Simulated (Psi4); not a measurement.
**SiH₃: polarizability calculation**

- system: SiH₃, multiplicity 2, SMILES [SiH3]
- method: HF/heavy-aug-cc-pVDZ, UHF (Psi4 1.11)

The geometry comes from this level: PBE0-D4/def2-TZVP.

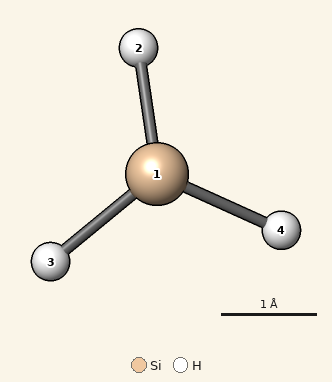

Fig. 1: The structure as given in the input (ball-and-stick view, seen at a tilt; atoms are numbered from 1 in the order of the input). Bond lengths as drawn: H–Si 1.49 Å.

## Input (run.py)
```python
import psi4

psi4.set_memory(1600000000)
psi4.set_num_threads(1)
psi4.set_output_file('run.log', False)

m = psi4.geometry("""
0 2
Si     0.293780    -0.026900    -0.164030
H      0.559150     0.665300     1.123900
H     -0.224040    -1.401650     0.060130
H     -0.628890     0.763250    -1.019990
symmetry c1
""")

psi4.set_options({
    'basis': 'heavy-aug-cc-pVDZ',
    'reference': 'uhf',
    'puream': True,
    'scf_type': 'pk',
    'maxiter': 100,
})

e_tot, wfn = psi4.properties('scf', properties=['dipole_polarizabilities'], molecule=m, return_wfn=True)
print('E =', round(e_tot, 9))
```

Run as:
```bash
python run.py
```

## Output
```
h
    h
    h

    -----------------------------------------------------------------------

    Memory:     1.5 GiB
    Threads:    1
                ecpint, einsums, f̶o̶r̶t̶e̶, gauxc, gcp, g̶d̶m̶a̶, geometric, g̶p̶u̶_̶d̶f̶c̶c̶,
                i̶n̶t̶e̶g̶r̶a̶t̶o̶r̶x̶x̶, i̶p̶i̶, libefp, m̶d̶i̶, m̶p̶2̶d̶, m̶r̶c̶c̶, ooo,
                o̶p̶e̶n̶f̶e̶r̶m̶i̶o̶n̶p̶s̶i̶4̶, pcmsolver, p̶s̶i̶4̶f̶o̶c̶k̶c̶i̶, p̶s̶i̶x̶a̶s̶,
                p̶y̶e̶i̶n̶s̶u̶m̶s̶, r̶e̶s̶p̶, s̶i̶m̶i̶n̶t̶, s̶n̶s̶m̶p̶2̶,
                v̶2̶r̶d̶m̶_̶c̶a̶s̶s̶c̶f̶

   => Loading Basis Set <=

    Name: HEAVY-AUG-CC-PVDZ
    Role: ORBITAL
    Keyword: BASIS

         ---------------------------------------------------------
                                   SCF
                              UHF Reference
                        1 Threads,   1525 MiB Core
         ---------------------------------------------------------

  ==> Geometry <==

    Molecular point group: c1
    Full point group: C1

    Geometry (in Angstrom), charge = 0, multiplicity = 2:

       Center              X                  Y                   Z               Mass
    ------------   -----------------  -----------------  -----------------  -----------------
         SI           0.038203226073    -0.003498082856    -0.021330828105    27.976926534650
         H            0.303573226073     0.688701917144     1.266599171895     1.007825032230
         H           -0.479616773927    -1.378248082856     0.202829171895     1.007825032230
         H           -0.884466773927     0.786651917144    -0.877290828105     1.007825032230

  Running in c1 symmetry.

  Rotational constants: A =      4.70245  B =      4.70238  C =      2.77977 [cm^-1]
  Rotational constants: A = 140975.81792  B = 140973.94612  C =  83335.43846 [MHz]
  Nuclear repulsion =   15.603296005737015

  Charge       = 0
  Multiplicity = 2
  Electrons    = 17
  Nalpha       = 9
  Nbeta        = 8

  ==> Algorithm <==

  SCF Algorithm Type is PK.
  DIIS enabled.
  MOM disabled.
  Fractional occupation disabled.
  Guess Type is SAD.
  Energy threshold   = 1.00e-06
  Density threshold  = 1.00e-06
  Integral threshold = 1.00e-12

  ==> Primary Basis <==

  Basis Set: HEAVY-AUG-CC-PVDZ
    Blend: HEAVY-AUG-CC-PVDZ
    Number of shells: 20
    Number of basis functions: 42
    Number of Cartesian functions: 44
    Spherical Harmonics?: true
    Max angular momentum: 2

  ==> Integral Setup <==

  Using in-core PK algorithm.
   Calculation information:
      Number of atoms:                   4
      Number of AO shells:              20
      Number of primitives:             68
      Number of atomic orbitals:        44
      Number of basis functions:        42

      Integral cutoff                 1.00e-12
      Number of threads:                 1

  Performing in-core PK
  Using 816312 doubles for integral storage.
  We computed 22155 shell quartets total.
  Whereas there are 22155 unique shell quartets.

  ==> DiskJK: Disk-Based J/K Matrices <==

    J tasked:                  Yes
    K tasked:                  Yes
    wK tasked:                  No
    Memory [MiB]:             1144
    Schwarz Cutoff:          1E-12

  Minimum eigenvalue in the overlap matrix is 8.8200000877E-03.
  Reciprocal condition number of the overlap matrix is 2.0573075262E-03.
    Using symmetric orthogonalization.

  ==> Pre-Iterations <==

  SCF Guess: Superposition of Atomic Densities via on-the-fly atomic UHF (no occupation information).

   -------------------------
    Irrep   Nso     Nmo
   -------------------------
     A         42      42
   -------------------------
    Total      42      42
   -------------------------

  ==> Iterations <==

                        Total Energy        Delta E     RMS |[F,P]|

   @UHF iter SAD:  -290.08011778658908   -2.90080e+02   0.00000e+00
   @UHF iter   1:  -290.60606643533572   -5.25949e-01   2.49023e-03 ADIIS/DIIS
   @UHF iter   2:  -290.62244932941746   -1.63829e-02   8.84041e-04 ADIIS/DIIS
   @UHF iter   3:  -290.62537851986866   -2.92919e-03   2.42894e-04 ADIIS/DIIS
   @UHF iter   4:  -290.62566691518214   -2.88395e-04   7.77605e-05 DIIS
   @UHF iter   5:  -290.62570032886413   -3.34137e-05   2.15005e-05 DIIS
   @UHF iter   6:  -290.62570261189768   -2.28303e-06   6.04828e-06 DIIS
   @UHF iter   7:  -290.62570275207878   -1.40181e-07   1.52705e-06 DIIS
   @UHF iter   8:  -290.62570276107255   -8.99377e-09   4.61341e-07 DIIS
  Energy and wave function converged.

  ==> Post-Iterations <==

   @Spin Contamination Metric:   4.435852541E-03
   @S^2 Expected:                7.500000000E-01
   @S^2 Observed:                7.544358525E-01
   @S   Expected:                5.000000000E-01
   @S   Observed:                5.000000000E-01

    Orbital Energies [Eh]
    ---------------------

    Alpha Occupied:

       1A    -68.793848     2A     -6.143760     3A     -4.255978
       4A     -4.246584     5A     -4.246584     6A     -0.731567
       7A     -0.492018     8A     -0.492016     9A     -0.335736

    Alpha Virtual:

      10A      0.067585    11A      0.067585    12A      0.070477
      13A      0.073467    14A      0.155193    15A      0.155194
      16A      0.171265    17A      0.202892    18A      0.202892
      19A      0.304786    20A      0.371892    21A      0.371893
      22A      0.487977    23A      0.487978    24A      0.514272
      25A      0.585060    26A      0.627131    27A      0.627132
      28A      0.644074    29A      0.671116    30A      0.671116
      31A      0.953397    32A      1.234044    33A      1.234047
      34A      1.475005    35A      1.603610    36A      1.603613
      37A      1.742382    38A      1.903789    39A      1.903794
      40A      2.115597    41A      2.260136    42A      2.260141

    Beta Occupied:

       1A    -68.788101     2A     -6.135111     3A     -4.242565
       4A     -4.242565     5A     -4.233955     6A     -0.685005
       7A     -0.484062     8A     -0.484061

    Beta Virtual:

       9A      0.023759    10A      0.068505    11A      0.068505
      12A      0.075719    13A      0.111598    14A      0.174492
      15A      0.174493    16A      0.200424    17A      0.224810
      18A      0.224810    19A      0.318384    20A      0.382572
      21A      0.382573    22A      0.492391    23A      0.492391
      24A      0.569053    25A      0.613930    26A      0.645344
      27A      0.645345    28A      0.676230    29A      0.705155
      30A      0.705155    31A      0.974940    32A      1.240034
      33A      1.240038    34A      1.475766    35A      1.612785
      36A      1.612787    37A      1.746452    38A      1.908147
      39A      1.908152    40A      2.119079    41A      2.265560
      42A      2.265565

    Final Occupation by Irrep:
              A
    DOCC [     8 ]
    SOCC [     1 ]
    NA   [     9 ]
    NB   [     8 ]

  @UHF Final Energy:  -290.62570276107255

   => Energetics <=

    Nuclear Repulsion Energy =             15.6032960057370147
    One-Electron Energy =                -433.4244925534139270
    Two-Electron Energy =                 127.1954937866043167
    Total Energy =                       -290.6257027610726027

  UHF NO Occupations:
  HONO-2 :    7  A 1.9997953
  HONO-1 :    8  A 1.9981910
  HONO-0 :    9  A 1.0000000
  LUNO+0 :   10  A 0.0018090
  LUNO+1 :   11  A 0.0002047
  LUNO+2 :   12  A 0.0002047
  LUNO+3 :   13  A 0.0000010

Computation Completed

Properties will be evaluated at   0.000000,   0.000000,   0.000000 [a0]

Properties computed using the SCF density matrix

 Multipole Moments:

 ------------------------------------------------------------------------------------
     Multipole            Electronic (a.u.)      Nuclear  (a.u.)        Total (a.u.)
 ------------------------------------------------------------------------------------

 L = 1.  Multiply by 2.5417464519 to convert [e a0] to [Debye]
 Dipole X            :          0.9906461           -0.9933632           -0.0027171
 Dipole Y            :         -0.0907111            0.0909574            0.0002463
 Dipole Z            :         -0.5531366            0.5546458            0.0015092
 Magnitude           :                                                    0.0031179

 ------------------------------------------------------------------------------------

         ---------------------------------------------------------
                       CPSCF Linear Response Solver
         ---------------------------------------------------------

   ==> Requested Responses <==

    Dipole polarizabilities

   ==> Coupled-Perturbed UHF Solver <==

    Maxiter             =         100
    Convergence         =   1.000E-06
    Number of equations =           6
   -----------------------------------------------------
     Iter   Residual RMS      Max RMS  Remain  Time [s]
   -----------------------------------------------------
    Guess      1.861e+00    1.884e+00       3         0
        1      4.764e-01    4.940e-01       3         0
        2      1.166e-01    1.374e-01       3         0
        3      4.102e-02    4.244e-02       3         0
        4      9.864e-03    1.145e-02       3         0
        5      3.194e-03    4.713e-03       3         0
        6      9.345e-04    1.222e-03       3         1
        7      2.581e-04    3.669e-04       3         1
        8      1.086e-04    1.314e-04       3         1
        9      2.325e-05    2.735e-05       3         1
       10      7.424e-06    7.502e-06       3         1
       11      1.455e-06    1.510e-06       3         1
       12      4.046e-07    4.472e-07       0         1
   -----------------------------------------------------

    Solver has converged.

   ==> Response Properties <==

    => Dipole polarizabilities <=

              X          Y          Z
    ----- ---------- ---------- ----------
      X     31.34944    0.10101    0.61608
      Y      0.10101   32.44369   -0.05644
      Z      0.61608   -0.05644   32.10896

	total time  =          2 seconds =       0.03 minutes
```

## Standard output
```
E = -290.625702761
```

## Summary

| quantity | value |
| --- | --- |
| outcome | converged |
| total energy | −290.625703 hartree |
| basis functions | 42 |
| ⟨S²⟩ | 0.754 |
| dipole moment | 0.01 D |
| hardware | 1 thread of Intel Xeon (Granite Rapids), 12 GiB of memory available, shared host |
| wall time | 2.6 s |
| peak memory | 0.27 GiB |
